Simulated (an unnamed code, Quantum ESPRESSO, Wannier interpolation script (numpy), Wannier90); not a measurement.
## honeycomb sheet of Sb: topological class of the filled bands

Do the filled bands of honeycomb sheet of Sb carry a topological index?

Main program and level: unnamed code; PBE, plane waves, spinors with spin–orbit coupling.

## 1. Starting point

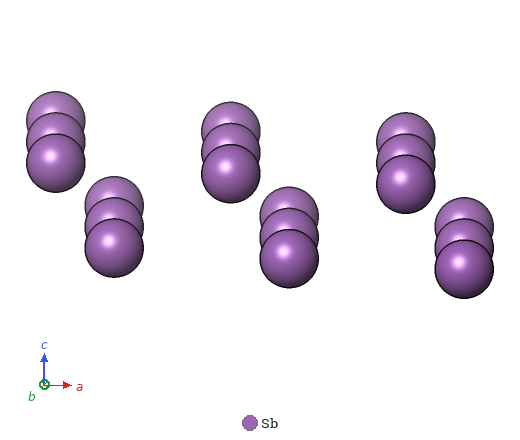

The starting structure, seen nearly edge on (antimony purple). 3×3×1 cells are drawn.

The cell holds 2 atoms: 2 Sb. Cell: a = 4.054 Å, b = 4.054 Å, c = 14.500 Å, α = 90.0°, β = 90.0°, γ = 120.0°. own sheet built from covalent radii, 13 A of vacuum; start for a relaxation. Vacuum lies along c.

 

## 2. Coarse relaxation

The built sheet is only a guess, so atoms and in-plane cell are relaxed first, cheaply: no spin–orbit coupling and a coarse mesh. The height of the cell is held.

Input file input.yaml:

```yaml
crystal:
  lattice:
    - [4.054035, 0.0, 0.0]
    - [-2.027018, 3.510897, 0.0]
    - [0.0, 0.0, 14.5]
  atoms:
    - { symbol: Sb, position: [0.33333333, 0.66666667, 0.55172414] }
    - { symbol: Sb, position: [0.66666667, 0.33333333, 0.44827586] }
kpoints:
  mp_grid: { grid: [5, 5, 1] }
scf:
  occupations: { method: fermi_dirac, width: 0.05 }
  max_iter: 100
hamiltonian:
  xc: pbe
relax:
  adjacent_minimum: "off"
  f_tol: 0.05
  max_steps: 40
  cell: { fix: [c, alpha, beta] }
```

Started as:

```
dft run input.yaml --threads 4 --pin off --max-ram 10240MiB --backend cpu --events-out ev --progress --plain --runs-dir out
```

Numbers of over 12 decimals in the logs are rounded to 6 here.

The log of the run:

```text
Engine: dft, aarch64-unknown-linux-gnu
Pseudopotentials: kind: paw
Pseudopotential: Sb, paw, valence charge 15, recommended cutoff 420 eV (normal), Sb.paw
Functional definition: PBE
  parameter kappa = 0.804
  parameter beta = 0.066725
  exchange = pbe_x(kappa = kappa, mu = beta*pi^2/3)
  correlation = pbe_c(beta = beta)
Crystal: 2 atoms, lattice volume = 206.383 Å³
[...]
--- Relaxed structure (4 steps of the walk, 3 accepted, 1 SCFs on fresh bases) ---
  F+E_penalty+E_count = -12968.77801407 eV   max|allowed force component| = 2.862e-2 eV/Å   (the final SCF, on the basis selected at the relaxed cell)
  cell:  # Å, volume = 214.6882 Å³
    - [4.134802, 2.944263310556366e-7, 0]
    - [-2.067401, 3.580844, 0]
    - [0, 0, 14.5]
  atoms:
    - { symbol: Sb, position: [0.333333, 0.666667, 0.556200] }
    - { symbol: Sb, position: [0.666667, 0.333333, 0.443800] }
[key lines of the parts left out:]
SCF converged after 5 iterations
Free energy (F): -12968.778014 eV
Fermi energy:    -0.150996 eV
P = ⅓ Tr σ = 0.0029 GPa (0.029 kbar)
```

Elapsed: 1.7 s, on 4 threads of Arm Neoverse V2, shared host; peak memory 0.42 GiB; 5.5 s of CPU time.

Relaxation path:

```csv
step,energy less that of the first step (eV),largest force component (eV/Å),pressure (GPa),volume (Å³)
1,0.0000,1.5438,1.68,206.38
2,0.1347,1.9484,-1.24,208.67
3,-0.1302,0.2265,-0.11,213.73
4,-0.1334,0.0285,0.01,214.69
5*,-0.1339,0.0286,0.00,214.69
```

Relaxation steps marked * repeat the geometry before them on a plane-wave basis chosen anew for their cell, so energy and pressure can jump there. Relaxation step 2 was tried and not accepted.

The run keeps the 12 symmetry operations that it works with, so distortions that break them were not tested.

```csv
cell as run,before,after,change
a (Å),4.054,4.135,+2.0 %
b (Å),4.054,4.135,+2.0 %
```

The atoms that moved most (Å, along periodic axes as changes of fractional coordinates times the final cell, across vacuum about the mean position):

```csv
atom,dx,dy,dz,length
Sb1,0.000,0.000,0.065,0.065
Sb2,0.000,0.000,-0.065,0.065
```

Final coordinates:

```
Sb
1.0
     4.13480    0.00000    0.00000
    -2.06740    3.58084    0.00000
     0.00000    0.00000   14.50000
Sb
2
Direct
  0.33333 0.66667 0.55620
  0.66667 0.33333 0.44380
```

## 3. Relaxation

A finer mesh and a tighter force limit carry the relaxation on; a new start also renews the basis for the changed cell.

Input file input.yaml:

```yaml
crystal:
  lattice:
    - [4.1348022659, 2.944e-07, 0.0]
    - [-2.0674013879, 3.5808436547, 0.0]
    - [0.0, 0.0, 14.5]
  atoms:
    - { symbol: Sb, position: [0.3333333333, 0.6666666667, 0.5561996946] }
    - { symbol: Sb, position: [0.6666666667, 0.3333333333, 0.4438003054] }
kpoints:
  mp_grid: { grid: [7, 7, 1] }
scf:
  occupations: { method: fermi_dirac, width: 0.05 }
  max_iter: 100
hamiltonian:
  xc: pbe
relax:
  adjacent_minimum: "off"
  f_tol: 0.01
  max_steps: 60
  cell: { fix: [c, alpha, beta] }
```

The log of the run:

```text
[...]
Crystal: 2 atoms, lattice volume = 214.688 Å³
Basis set: ecut = 420 eV, 4129 PW (Γ), exchange–correlation on 60×60×200 points (8 copies of the dense FFT grid, shifted against one another)
Bands: 19, of which v1, the nominal top of the filled ones, is band 15 counted from 1 (14 counted from 0)
Symmetry: 12 space group operations
[...]
k-points: 8 of 49
[...]
0.000000       0.000118      -0.000000
        0.000000       0.000000      -0.000376
  P = ⅓ Tr σ = -0.0000 GPa (-0.000 kbar)
--- Relaxed structure (4 steps of the walk, 3 accepted, 1 SCFs on fresh bases) ---
[...]
cell:  # Å, volume = 213.9105 Å³
    - [4.127306, 2.9386175095674024e-7, 0]
    - [-2.063653, 3.574352, 0]
    - [0, 0, 14.5]
  atoms:
    - { symbol: Sb, position: [0.333333, 0.666667, 0.556243] }
    - { symbol: Sb, position: [0.666667, 0.333333, 0.443757] }
[key lines of the parts left out:]
SCF converged after 5 iterations
Free energy (F): -12968.814693 eV
Fermi energy:    -0.210595 eV
```

Run time: 1.9 s. Hardware: 4 threads; peak memory 0.45 GiB.

Relaxation path:

```csv
step,energy less that of the first step (eV),largest force component (eV/Å),pressure (GPa),volume (Å³)
1,0.0000,0.0123,-0.04,214.69
2,-0.0001,0.0121,0.00,214.09
3,-0.0002,0.0169,0.00,213.71
4,-0.0002,0.0000,0.00,213.91
5*,-0.0001,0.0000,0.00,213.91
```

Relaxation steps marked * repeat the geometry before them on a plane-wave basis chosen anew for their cell, so energy and pressure can jump there. Relaxation step 3 was tried and not accepted.

Forces are held to the 12 operations that the run works with; a distortion that breaks them can't arise in this run.

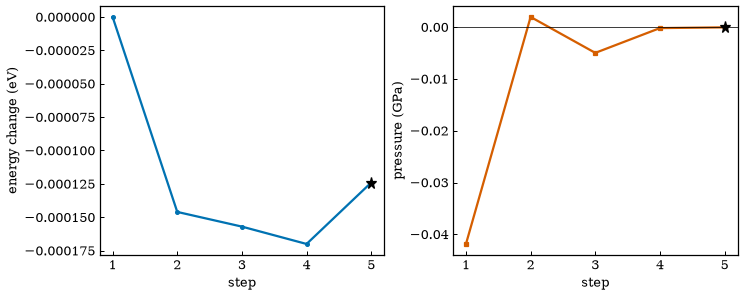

Energy and pressure along the relaxation. Stars mark steps on a basis chosen anew.

```csv
cell as run,before,after,change
a (Å),4.135,4.127,-0.2 %
b (Å),4.135,4.127,-0.2 %
```

The relaxed structure:

```xyz
2
Lattice="4.1273 0.0000 0.0000 -2.0637 3.5744 0.0000 0.0000 0.0000 14.5000" Properties=species:S:1:pos:R:3
Sb    0.0000    2.3829    8.0655
Sb    2.0637    1.1915    6.4345
```

## 4. SCF on spinors, the unnamed code

Spin–orbit coupling can change the order of the bands, so the run uses two-component states.

Input file input.yaml:

```yaml
crystal:
  lattice:
    - [4.1273064121, 2.939e-07, 0.0]
    - [-2.0636534606, 3.5743520552, 0.0]
    - [0.0, 0.0, 14.5]
  atoms:
    - { symbol: Sb, position: [0.3333333333, 0.6666666667, 0.5562429193] }
    - { symbol: Sb, position: [0.6666666667, 0.3333333333, 0.4437570807] }
kpoints:
  mp_grid: { grid: [6, 6, 1] }
  band_path:
    path:
      - [0.0, 0.0, 0.0]
      - [0.5, 0.0, 0.0]
      - [0.3333333333, 0.3333333333, 0.0]
      - [0.0, 0.0, 0.0]
    npoints: 15
scf:
  occupations: { method: fermi_dirac, width: 0.05 }
  n_extra_bands: 8
  max_iter: 120
hamiltonian:
  xc: pbe
magnetization:
  noncollinear: true
  spin_orbit: true
output:
  write_bands: true
  eigenvalues: true
checkpoint:
  write: ck
```

The log of the run:

```text
[...]
non-collinear run that drives no moment, with spin-orbit: no starting moment large enough to seed its density (crystal.atoms[].spin), no starting occupations that ask for one, no magnetisation constraint and no magnetic field, so the semilocal B_xc is pinned to zero
Crystal: 2 atoms, lattice volume = 213.910 Å³
Basis set: ecut = 420 eV, 4105 PW (Γ)
[...]
k-point 0: bands = [... 26 lower, -0.9070, -0.9070, -0.5693, -0.5693, 0.6798, 0.6798, 1.7445, 1.7445, ... 4 higher]
  k-point 1: bands = [... 26 lower, -1.5361, -1.5361, -1.1297, -1.1297, 0.9243, 0.9243, 2.3473, 2.3473, ... 4 higher]
  k-point 2: bands = [... 26 lower, -2.1861, -2.1861, -1.5696, -1.5696, 0.4829, 0.4829, 2.2570, 2.2570, ... 4 higher]
  k-point 6: bands = [... 26 lower, -2.6940, -2.6940, -2.5149, -2.5149, 0.7226, 0.7226, 2.7015, 2.7015, ... 4 higher]
[key lines of the parts left out:]
SCF converged after 7 iterations
Magnetization: |M| = 0.0000 μB,  M = (+0.0000, +0.0000, +0.0000) μB
Free energy (F): -12973.629400 eV
Fermi energy:    -0.088143 eV
```

The job ended after 10 s (4 threads; peak memory 0.86 GiB).

Read from the output:

```yaml
fermi_energy: -0.08814 eV
gap_the_smaller_of_mesh_and_path: 1.034 eV
```

The run, held to time reversal, converged; its Fermi energy lies at -0.09 eV on this program's zero.

## 5. Topological invariants

The run restarts from the converged density, follows the filled states over planes of the zone, and reads parities where the symmetry of the state allows it.

input.yaml, the sections that differ from step 4:

```yaml
kpoints:
  mp_grid: { grid: [6, 6, 1] }
checkpoint:
  read: ck
output:
  topological_invariants: true
# crystal, scf, hamiltonian, magnetization: as in step 4
```

The log of the run:

```text
[...]
Crystal: 2 atoms, lattice volume = 213.910 Å³
Basis set: ecut = 420 eV, 4105 PW (Γ)
Bands: 38, of which v1, the nominal top of the filled ones, is band 30 counted from 1 (29 counted from 0)
Symmetry: 12 space group operations + 12 with time reversal
[...]
k-points: 7 of 36
[...]
--- Topological invariants of the lowest 30 bands, as many as the electrons (of this functional, at the state reached) ---
  two sampled axes: the sheet's index is ν = 0
  bands 30 and 31 are separated throughout the plane, as estimated from the states at the SCF's k-points
  smallest direct gap kept (no minimum is searched for): 1.2492 eV, known to 1.7e-4 eV, at k = (0.0000, 0.0000, 0.0000) in reciprocal vectors
  plane       ν
  k3 = 0      0
[key lines of the parts left out:]
Converged-ψ floor refinement (derivative, response, wavefunction or occupation consumer): ⟨swp⟩=7.1  Hψ=1094  notcnv=0
SCF converged after 3 iterations
Magnetization: |M| = 0.0000 μB,  M = (+0.0000, +0.0000, +0.0000) μB
Free energy (F): -12973.629400 eV
Fermi energy:    -0.088154 eV
```

It took 9.1 s on 4 threads; peak memory 0.91 GiB; 35 s of CPU time.

Planes of the zone:

```csv
normal,place,result
b3,centre,ν = 0
```

Odd-parity filled bands at the time-reversal-invariant points:

```csv
k,odd bands
"(0.0, 0.0, 0.0)",12
"(0.0, 0.5, 0.0)",16
"(0.5, 0.0, 0.0)",16
"(0.5, 0.5, 0.0)",16
```

The Z₂ index is 0: no edge states are protected by time reversal.

## 6. Summary of results

| Property | Result |
| --- | --- |
| direct gap between filled and empty bands | open |
| Z₂ index of the sheet | 0 |

In words: The Z₂ index is 0: no edge states are protected by time reversal.

[Logs and program files are shortened in this print: banners, set-up blocks, solver, clock and traceback lines can be left out without a mark of their own.]

[Logs are printed without paths, hosts, clocks, repeated set-up lines and the standing remarks that a program may print on its own settings, such as how far it seeks lower states.]

[Hosts, paths, dates, database ids (printed as entryN), source tags and the programs' standing remarks are cut or masked in the printed files.]

[Where a cell is said to come from a database of computed structures, the database is the Materials Project.]

[Lattice constants of own cells that a recipe calls measured were typed without a cited source.]

[This study's Quantum ESPRESSO runs used version 7.5.]
